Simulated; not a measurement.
## TiSeS monolayer, Janus: from the cell to its phonons

How does TiSeS monolayer, Janus vibrate, and is this structure a minimum?

Program: an electronic-structure code. Level of theory: DFT LDA, scalar-relativistic, plane waves, PAW; PAW set soft_1. Results are calculated unless marked as measured.

## Step 1: The structure

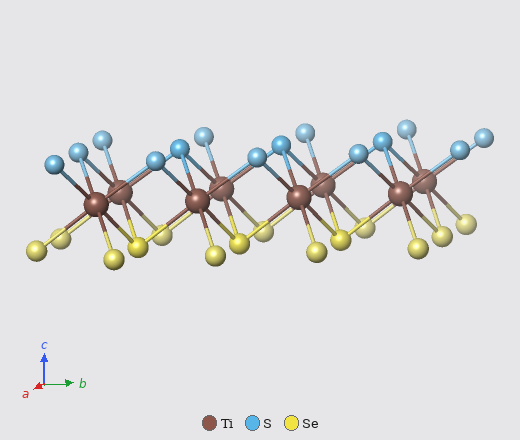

The cell as given, slightly off an axis (titanium brown, sulfur blue, selenium yellow). 1×3×1 cells are drawn. Some periodic images of atoms are drawn too.

The cell holds 3 atoms: 1 Ti, 1 S and 1 Se. Cell: a = 3.500 Å, b = 3.500 Å, c = 20.000 Å, α = 90.0°, β = 90.0°, γ = 120.0°. It derives from TiSeS. Vacuum lies along c.

## Step 2: Rough relaxation

The start is far from rest, so a relaxation with loose tolerances brings it close first.

The program solves this slab on a cell height of its own, 30.0 Å, in place of the one typed.

Input file input.yaml:

```yaml
crystal:
  lattice:
    - [3.5, 0.0, 0.0]
    - [-1.75, 3.03109, 0.0]
    - [0.0, 0.0, 20.0]
  atoms:
    - { symbol: Ti, position: [0.0, 0.0, 0.5] }
    - { symbol: S, position: [0.333333, 0.666667, 0.575] }
    - { symbol: Se, position: [0.666667, 0.333333, 0.42] }
  periodic: [true, true, false]
kpoints:
  mp_grid: { grid: [6, 6, 1] }
hamiltonian:
  xc: lda
  pseudopotentials: { kind: paw, paw: { folder: soft_1 }, xc_functional: pbe }
scf:
  occupations: { method: gaussian, width: 0.1 }
output:
  forces: true
  stress: true
  eigenvalues: true
relax:
  adjacent_minimum: "off"
  f_tol: 0.05
  max_steps: 80
  cell: { stress_2d_tol: 0.02 }
```

Launch:

```
dft run input.yaml --threads 4 --pin off --max-ram 16384MiB --backend cpu --events-out ev --progress --plain --runs-dir out
```

Numbers of over 12 decimals in the logs are rounded to 6 here.

The program printed:

```text
[...]
F+E_penalty+E_count = -8706.73816577 eV   max|allowed force component| = 1.479e-3 eV/Å   (the final SCF, on the basis selected at the relaxed cell)
  cell:  # Å, volume = 295.3414 Å³
    - [3.371602, 0.0, 0]
    - [-1.685801, 2.919893, 0]
    - [0, 0, 30.0]
  atoms:
    - { symbol: Ti, position: [2.1504661548612622e-18, 0, 0.335290] }
    - { symbol: S, position: [0.333333, 0.666667, 0.379988] }
    - { symbol: Se, position: [0.666667, 0.333333, 0.281388] }
[key lines of the parts left out:]
SCF converged after 7 iterations
Free energy (F): -8706.738166 eV
Fermi energy:    -5.656053 eV
P = ½ c Tr σ = 0.0038 N/m
```

Run time: 9.5 s. Hardware: 4 threads of Arm Neoverse V1, shared host; peak memory 0.55 GiB; 35 s of CPU time.

The steps of the relaxation:

```
step  energy less that of the first step (eV)  largest force component (eV/Å)  volume (Å³)
   1                                   0.0000                          1.8086       318.26
   2                                  -0.2350                          0.9923       304.94
   3                                  -0.3033                          0.0636       296.30
   4                                  -0.3036                          0.0103       295.10
   5                                  -0.3037                          0.0013       295.34
  6*                                  -0.3028                          0.0015       295.34
```

Relaxation steps marked * repeat the geometry before them on a plane-wave basis chosen anew for their cell, so energy and pressure can jump there.

The run keeps the 6 symmetry operations that it works with, so distortions that break them were not tested.

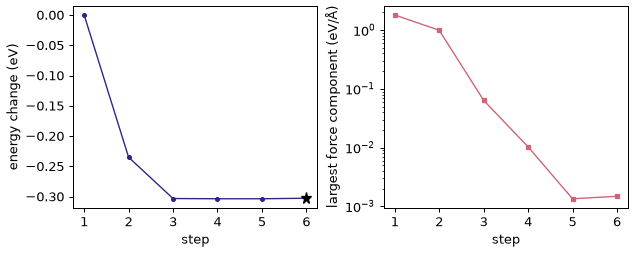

Energy and largest force along the relaxation. Stars mark steps on a basis chosen anew.

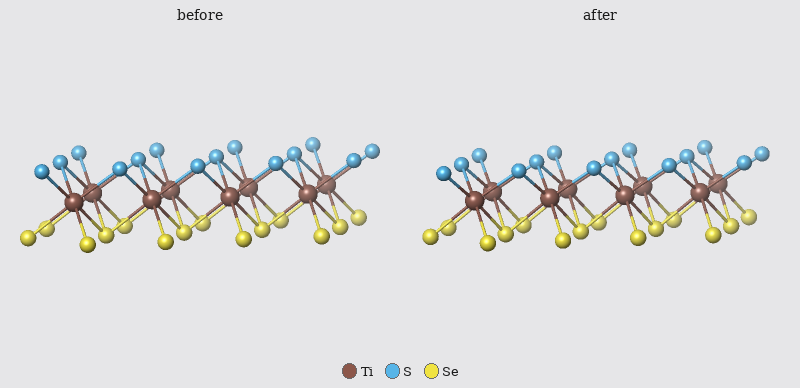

Before and after, at one scale.

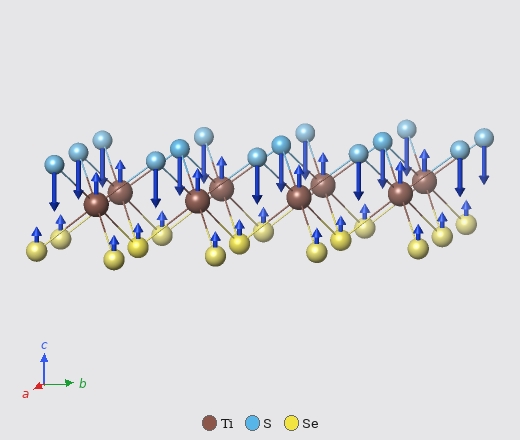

Displacements in the relaxation, exaggerated, measured against the changing cell; the longest in the cell stands for 0.10 Å. 1×3×1 cells are drawn. Some periodic images of atoms are drawn too.

```
cell as run  before  after  change
      a (Å)   3.500  3.372  -3.7 %
      b (Å)   3.500  3.372  -3.7 %
```

The atoms that moved most (Å, along periodic axes as changes of fractional coordinates times the final cell, across vacuum about the mean position):

```
atom     dx     dy      dz  length
  S2  0.000  0.000  -0.100   0.100
 Ti1  0.000  0.000   0.059   0.059
 Se3  0.000  0.000   0.042   0.042
```

The relaxed structure:

```cif
data_structure
_symmetry_space_group_name_H-M 'P 1'
_symmetry_Int_Tables_number 1
_cell_length_a 3.3716
_cell_length_b 3.3716
_cell_length_c 30.0000
_cell_angle_alpha 90.000
_cell_angle_beta 90.000
_cell_angle_gamma 120.000
_cell_volume 295.34
loop_
_atom_site_label
_atom_site_type_symbol
_atom_site_fract_x
_atom_site_fract_y
_atom_site_fract_z
_atom_site_occupancy
Ti1 Ti 0.00000 0.00000 0.33529 1
S2 S 0.33333 0.66667 0.37999 1
Se3 Se 0.66667 0.33333 0.28139 1
```

This step gave:

```
gap on the k-mesh : 0 eV
area per atom     : 3.282 Å²
```

The relaxation ends with a largest force component of 0.0015 eV/Å.

## Step 3: Bringing the structure to rest

Harmonic phonons are second derivatives at a point where the forces vanish, and they are wanted at zero stress, so atoms and cell are relaxed first.

Input file input.yaml:

```yaml
crystal:
  lattice:
    - [3.3716015741, 0.0, 0.0]
    - [-1.685800787, 2.9198926146, 0.0]
    - [0.0, 0.0, 30.0]
  atoms:
    - { symbol: Ti, position: [0.0, 0.0, 0.3352903741] }
    - { symbol: S, position: [0.3333333333, 0.6666666667, 0.3799882119] }
    - { symbol: Se, position: [0.6666666667, 0.3333333333, 0.2813880807] }
  periodic: [true, true, false]
kpoints:
  mp_grid: { grid: [15, 15, 1] }
hamiltonian:
  xc: lda
  pseudopotentials: { kind: paw, paw: { folder: soft_1 }, xc_functional: pbe }
scf:
  occupations: { method: gaussian, width: 0.1 }
output:
  forces: true
  stress: true
  eigenvalues: true
  write_density: true
  write_potential: true
  elf: true
  volumetric_format: npy
relax:
  adjacent_minimum: "off"
  f_tol: 0.005
  max_steps: 80
  cell: { stress_2d_tol: 0.02 }
```

The program printed:

```text
[...]
Crystal: 3 atoms, lattice volume = 295.341 Å³
Basis set: ecut = 420 eV, 5825 PW (Γ)
Bands: 21, of which v1, the nominal top of the filled ones, is band 17 counted from 1 (16 counted from 0)
Symmetry: 6 space group operations
[...]
k-points: 27 of 225 (time reversal used)
[...]
SCF iter   1: F=—  HF=-8707.498837 eV  |F-HF|=—  |Δ(HF+E_count)|=         —  Δρ=2.46e-2  dr2=2.44e0  ethr=3.10e-3  ⟨swp⟩=16.1  Hψ=4876  notcnv=0
[...]
SCF iter   9: F=-8706.744900 eV  HF=-8706.744900 eV  |F-HF|=4.36e-8  |Δ(HF+E_count)|=   3.60e-7  Δρ=2.96e-6  dr2=2.71e-8  ethr=2.94e-10  ⟨swp⟩=19.7  Hψ=6047  notcnv=0
SCF 1 converged in 9 iterations: F = -8706.744900 eV  dr2 = 2.71e-8
[...]
relax step   1: F+E_penalty+E_count = -8706.74490016 eV  Δ(F+E_penalty+E_count) = +0.000e0 eV  max|allowed force component| = 8.006e-3 eV/Å  Δτ_max = 0.0000 Å  P = -0.017 N/m  Ω = 295.341 Å³  fix = [c, alpha, beta]  reactions: c -0.000 N/m  (9 SCF iters, dr2 threshold 1.00e-7 eV, accepted)
Crystal: 3 atoms, lattice volume = 295.270 Å³
[...]
SCF iter   5: F=-8706.744906 eV  HF=-8706.744906 eV  |F-HF|=1.16e-10  |Δ(HF+E_count)|=  5.64e-11  Δρ=2.27e-7  dr2=9.92e-11  ethr=1.18e-11  ⟨swp⟩=11.0  Hψ=3712  notcnv=0
SCF 2 converged in 5 iterations: F = -8706.744906 eV  dr2 = 9.92e-11
relax step   2: F+E_penalty+E_count = -8706.74490627 eV  Δ(F+E_penalty+E_count) = -6.110e-6 eV  max|allowed force component| = 2.425e-3 eV/Å  Δτ_max = 0.0004 Å  P = -0.007 N/m  Ω = 295.270 Å³  energy of the carried Pulay correction = +3.019e-6 eV  fix = [c, alpha, beta]  reactions: c -0.000 N/m  (5 SCF iters, dr2 threshold 4.01e-9 eV, accepted)
[...]
SCF iter   1: F=—  HF=-8706.744905 eV  |F-HF|=—  |Δ(HF+E_count)|=         —  Δρ=1.43e-6  dr2=1.19e-8  ethr=2.90e-7  ⟨swp⟩=5.8  Hψ=6611  notcnv=0
eigensolver tolerance schedule: the retry pair's looser diagonalisation over-reported the residual by 8270.78 of it (diagonalisation noise at 3.42 of the residual, at the tolerance the schedule requests for it); recorded, not acted on — ethr = c·dr2/N_el stays at c = 1.0e-1
SCF iter   2: F=—  HF=-8706.744904 eV  |F-HF|=—  |Δ(HF+E_count)|=   1.25e-6  Δρ=2.64e-6  dr2=6.77e-8  ethr=3.51e-11  ⟨swp⟩=6.2  Hψ=2113  notcnv=0
[...]
SCF iter   8: F=-8706.744904 eV  HF=-8706.744904 eV  |F-HF|=3.27e-11  |Δ(HF+E_count)|=  3.64e-12  Δρ=8.97e-9  dr2=5.39e-13  ethr=1.00e-12  ⟨swp⟩=13.1  Hψ=4274  notcnv=0
SCF 3 converged in 8 iterations: F = -8706.744904 eV  dr2 = 5.39e-13
relax step   3: F+E_penalty+E_count = -8706.74490399 eV  Δ(F+E_penalty+E_count) = +2.274e-6 eV  max|allowed force component| = 2.423e-3 eV/Å  Δτ_max = 0.0000 Å  P = -0.007 N/m  Ω = 295.270 Å³  fix = [c, alpha, beta]  reactions: c -0.000 N/m  stress off target by 7.45e-3 N/m on what of the cell is left free  SCF on the basis re-selected at this cell (its energy is not comparable with the rows above)  (8 SCF iters)
[...]
WARN: The output density's exchange-correlation potential varies sharply where the density is thin. Do not read a vacuum level from v_tot or v_xc, or from such a field of the output density. On a cell that repeats whose density bears no net charge and no dipole along the vacuum's axis use v_es (v_loc + v_h of the components); under efield.dipole_correction with no amplitude use v_es + v_field, which holds any externa [...]
SCF converged after 8 iterations
Free energy (F): -8706.744904 eV
[...]
Internal energy: -8706.740664 eV  (E = F + TS)
E sigma→0 (E₀):  -8706.742784 eV
Entropy (-TS):   -0.004240 eV (-1.413 meV/atom)
Fermi energy:    -5.617477 eV
[...]
--- Forces (eV/Å), atoms counted from 1 ---
  atom   1  Ti     0.00000000     0.00000000     0.00151790
  atom   2  S     -0.00000000     0.00000000    -0.00244765
  atom   3  Se    -0.00000000    -0.00000000     0.00085593
  max |Σ_I F_I| component: 7.38e-5 eV/Å
--- 2D stress c σ (N/m, compression-positive) ---
       -0.007445      -0.000000       0.000000
       -0.000000      -0.007445      -0.000000
        0.000000      -0.000000      -0.000000
  P = ½ c Tr σ = -0.0074 N/m
--- Band table (eV; the first three rows and the last of 27) ---
  k-point 0: bands = [... 13 lower, -8.2721, -7.3365, -5.1316, -5.1316, -5.0044, -5.0044, -4.6296, -1.7287]
  k-point 1: bands = [... 13 lower, -8.2568, -7.1538, -5.7424, -5.5304, -4.9217, -4.6233, -4.4035, -2.0044]
  k-point 2: bands = [... 13 lower, -8.2201, -6.9559, -6.6244, -5.9482, -4.9948, -4.2660, -4.1634, -2.4730]
  k-point 26: bands = [... 13 lower, -9.8474, -8.5092, -8.1435, -8.0029, -4.3468, -4.0535, -3.9779, -2.4116]
--- Relaxed structure (2 steps of the walk, 2 accepted, 1 SCFs on fresh bases) ---
[...]
cell:  # Å, volume = 295.2700 Å³
    - [3.371194, -2.886397674534517e-11, 0]
    - [-1.685597, 2.919539, 0]
    - [0, 0, 30.0]
  atoms:
    - { symbol: Ti, position: [0, 0, 0.335299] }
    - { symbol: S, position: [0.333333, 0.666667, 0.379992] }
    - { symbol: Se, position: [0.666667, 0.333333, 0.281375] }
```

Elapsed: 17 s, on 4 threads; peak memory 0.63 GiB; 68 s of CPU time.

Little changed from the start: no atom moved by 0.005 Å and no cell edge by 0.1 %.

This step gave:

```yaml
area_per_atom: 3.281 Å²
```

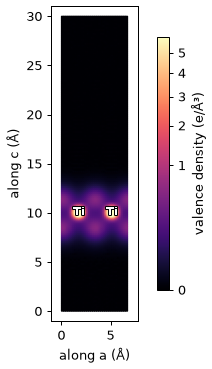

Valence density in the ac plane at fractional y = 0.000, with atoms of Ti within 0.2 Å of it. It is the smooth field of the valence electrons, not physical close to the nuclei. The map starts off the cell's origin, so that atoms lie inside it. The colour scale is stretched toward low values.

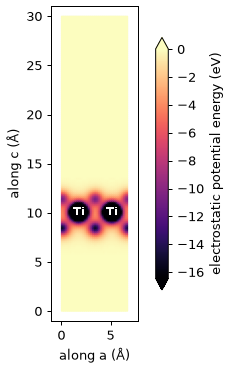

Electrostatic potential energy in the ac plane at fractional y = 0.000, with atoms of Ti within 0.2 Å of it. With pseudopotentials it is smooth inside the atoms' cores, unlike the true potential. The map starts off the cell's origin, so that atoms lie inside it.

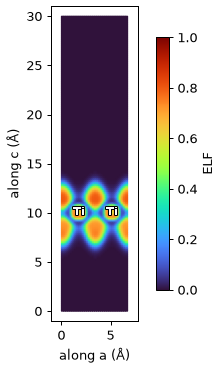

ELF in the ac plane at fractional y = 0.000, with atoms of Ti within 0.2 Å of it. It is the smooth field of the valence electrons, not physical close to the nuclei. The map starts off the cell's origin, so that atoms lie inside it.

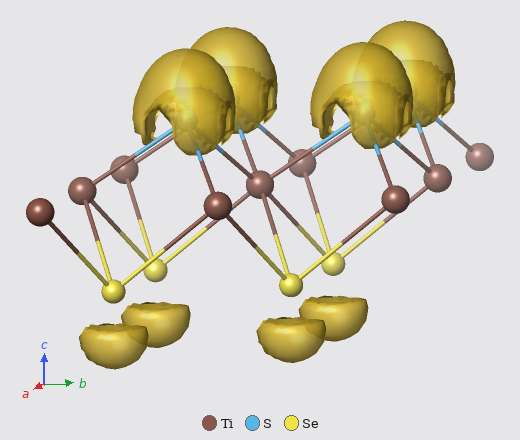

Surface of ELF = 0.84. 2×2×1 cells are drawn.

## Step 4: Relaxing to small forces for the phonons

Phonons need a cell at rest on their own settings, so the relaxation is repeated with tight tolerances on forces and stress, using the mesh and the filling of the phonon run that follows.

Input file input.yaml:

```yaml
crystal:
  lattice:
    - [3.3711937408, 0.0, 0.0]
    - [-1.6855968704, 2.9195394206, 0.0]
    - [0.0, 0.0, 30.0]
  atoms:
    - { symbol: Ti, position: [0.0, 0.0, 0.3352992022] }
    - { symbol: S, position: [0.3333333333, 0.6666666667, 0.3799919781] }
    - { symbol: Se, position: [0.6666666667, 0.3333333333, 0.2813754864] }
  periodic: [true, true, false]
kpoints:
  mp_grid: { grid: [18, 18, 1] }
hamiltonian:
  xc: lda
  pseudopotentials: { kind: paw, paw: { folder: soft_1 }, xc_functional: pbe }
scf:
  occupations: { method: methfessel_paxton, width: 0.2 }
output:
  forces: true
  stress: true
  eigenvalues: true
relax:
  adjacent_minimum: "off"
  f_tol: 0.001
  max_steps: 60
  cell: { stress_2d_tol: 0.002 }
```

The program printed:

```text
[...]
Crystal: 3 atoms, lattice volume = 295.270 Å³
Basis set: ecut = 420 eV, 5825 PW (Γ)
Bands: 21, of which v1, the nominal top of the filled ones, is band 17 counted from 1 (16 counted from 0)
Symmetry: 6 space group operations
[...]
k-points: 37 of 324 (time reversal used)
[...]
k-point 36: bands = [... 13 lower, -9.8465, -8.5071, -8.1427, -8.0012, -4.3499, -4.0534, -3.9763, -2.4119]
--- Relaxed structure (4 steps of the walk, 4 accepted, 1 SCFs on fresh bases) ---
[...]
cell:  # Å, volume = 295.4045 Å³
    - [3.371961, 0, 0]
    - [-1.685981, 2.920204, 0]
    - [0, 0, 30.0]
  atoms:
    - { symbol: Ti, position: [0, 0, 0.335302] }
    - { symbol: S, position: [0.333333, 0.666667, 0.379958] }
    - { symbol: Se, position: [0.666667, 0.333333, 0.281407] }
[key lines of the parts left out:]
SCF converged after 9 iterations
Free energy (F): -8706.742051 eV
Fermi energy:    -5.599238 eV
P = ½ c Tr σ = -0.0003 N/m
```

It took 34 s on 4 threads; peak memory 0.67 GiB; 2.2 min of CPU time.

Little changed from the start: no atom moved by 0.005 Å and no cell edge by 0.1 %.

This step gave:

```
area per atom : 3.282 Å²
```

The largest force component left is 0.090 meV/Å, within the tolerances set.

## Step 5: Zone-centre response

The zone centre comes first: it holds the modes that light can see, as far as symmetry allows. No field response is asked, since the mesh shows no gap.

input.yaml, the sections that differ from step 4:

```yaml
crystal:
  lattice:
    - [3.3719613617, 0.0, 0.0]
    - [-1.6859806809, 2.9202041998, 0.0]
    - [0.0, 0.0, 30.0]
  atoms:
    - { symbol: Ti, position: [0.0, 0.0, 0.3353018102] }
    - { symbol: S, position: [0.3333333333, 0.6666666667, 0.3799582103] }
    - { symbol: Se, position: [0.6666666667, 0.3333333333, 0.2814066462] }
  periodic: [true, true, false]
output:
  eigenvalues: true
phonons:
  method: dfpt
# kpoints, hamiltonian, scf: as in step 4
# relax: removed
```

The program printed:

```text
[...]
Crystal: 3 atoms, lattice volume = 295.404 Å³
Basis set: ecut = 420 eV, 5825 PW (Γ), exchange–correlation on 48×48×432 points (8 copies of the dense FFT grid, shifted against one another)
Bands: 21, of which v1, the nominal top of the filled ones, is band 17 counted from 1 (16 counted from 0)
Symmetry: 6 space group operations
k-points: 91 of 324 (irreducible under 2 space group operations, time reversal used)
[...]
SCF iter   1: F=—  HF=-8707.496614 eV  |F-HF|=—  |Δ(HF+E_count)|=         —  Δρ=2.47e-2  dr2=2.44e0  ethr=3.10e-3  ⟨swp⟩=15.1  Hψ=16068  notcnv=0
[...]
SCF iter  13: F=-8706.742025 eV  HF=-8706.742025 eV  |F-HF|=1.29e-10  |Δ(HF+E_count)|=   1.53e-9  S|Δr|=    0.00e0  Δρ=1.63e-8  dr2=1.05e-12  ethr=1.00e-12  ⟨swp⟩=13.6  Hψ=13531  notcnv=0
SCF 1 converged in 13 iterations: F = -8706.742025 eV  dr2 = 1.05e-12
[...]
DFPT response loops at Γ: preconditioner auto → none (partly filled bands, converged f_vac=0.774); β = 0.50; Broyden in place of MSR1
SCF converged after 13 iterations
[...]
Free energy (F): -8706.742025 eV
[...]
Internal energy: -8706.741841 eV  (E = F + TS)
E sigma→0 (E₀):  -8706.741979 eV
Entropy (-TS):   -0.000184 eV (-0.061 meV/atom)
Fermi energy:    -5.599267 eV
[...]
--- Band table (eV; the first three rows and the last of 91) ---
  k-point 0: bands = [... 13 lower, -8.2765, -7.3328, -5.1324, -5.1324, -5.0063, -5.0063, -4.6268, -1.7268]
  k-point 1: bands = [... 13 lower, -8.2657, -7.1967, -5.6071, -5.4575, -4.9198, -4.6933, -4.4514, -1.9281]
  k-point 2: bands = [... 13 lower, -8.2377, -6.9790, -6.3431, -5.8174, -4.9608, -4.3735, -4.2294, -2.3260]
  k-point 90: bands = [... 13 lower, -8.8760, -8.5443, -8.1705, -7.5370, -4.6455, -4.1369, -3.7810, -2.7491]
--- Phonons (Γ-DFPT): 6 representative perturbations + reference, on 91 of 324 k-points (Σ response iterations 29) ---
  k mesh reduced under 2 symmetry operations, with k and −k counted as one. Each operation leaves every solved perturbation unchanged. A smaller set is not used because it would not reduce the number of displacements times k-points to solve
  ASR residual: 2.564e-5 → 0.000e0 eV/Å²; symmetrization residual: 2.187e-5 eV/Å²
  ASR residual per site (eV/Å²): 2.56e-5 2.04e-5 1.17e-5
  Γ frequencies (cm⁻¹): 0.00 0.00 0.00 137.98 137.98 243.14 243.14 250.02 377.48
  non-analytic LO–TO correction: not included (Born effective charges unavailable; polar crystals: no LO–TO splitting at Γ)
```

It took 2.1 min on 4 threads; peak memory 2.1 GiB.

This step gave:

* sum-rule residual before enforcement: 2.56e-5 eV/Å²
* point group: 3m
* highest optical mode at the zone centre (no LO-TO term): 377.5 cm⁻¹
* lowest optical zone-centre mode: 138.0 cm⁻¹

Patterns of degenerate modes are one choice out of their space. Modes at Γ, with each element's share of the kinetic energy:

```
mode  frequency (cm⁻¹)  symmetry  Ti %  S %  Se %
   1               0.0  acoustic    30   20    50
   2               0.0  acoustic    30   20    50
   3               0.0  acoustic    30   20    50
   4             138.0         E    46    7    48
   5             138.0         E    46    7    48
   6             243.1         E    24   73     3
   7             243.1         E    24   73     3
   8             250.0        A1    15   37    48
   9             377.5        A1    55   43     3
```

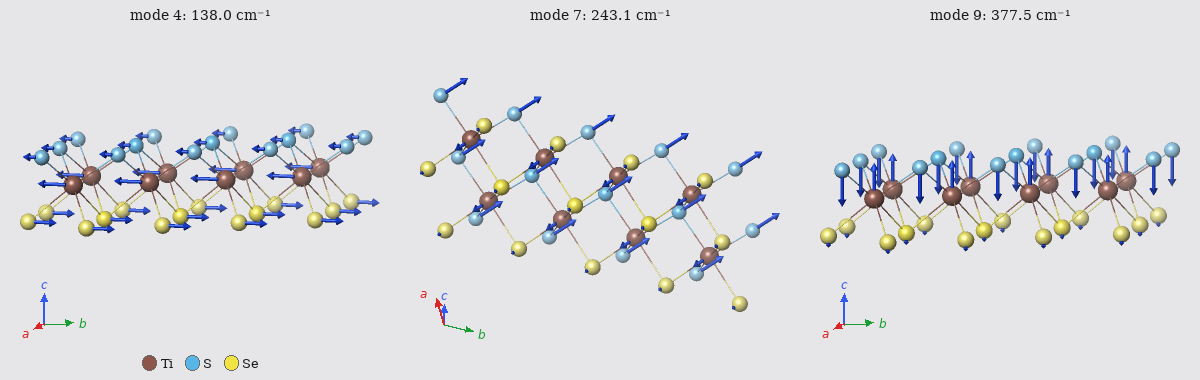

Displacement patterns of modes 4, 7 and 9 at Γ; arrows are exaggerated. 1×3×1 cells are drawn. Some periodic images of atoms are drawn too.

Before it was imposed, the acoustic sum rule was missed by 2.6e-5 eV/Å². Small misses are needed for a sound result but don't prove that mesh and cutoff are converged. The lowest optical mode is real, 138 cm⁻¹.

(Continued in part 2 of 2.)

[Logs are printed without paths, hosts, clocks, repeated set-up lines and the standing remarks that a program may print on its own settings, such as how far it seeks lower states.]

[Hosts, paths, dates, database ids (printed as entryN), source tags and the programs' standing remarks are cut or masked in the printed files.]
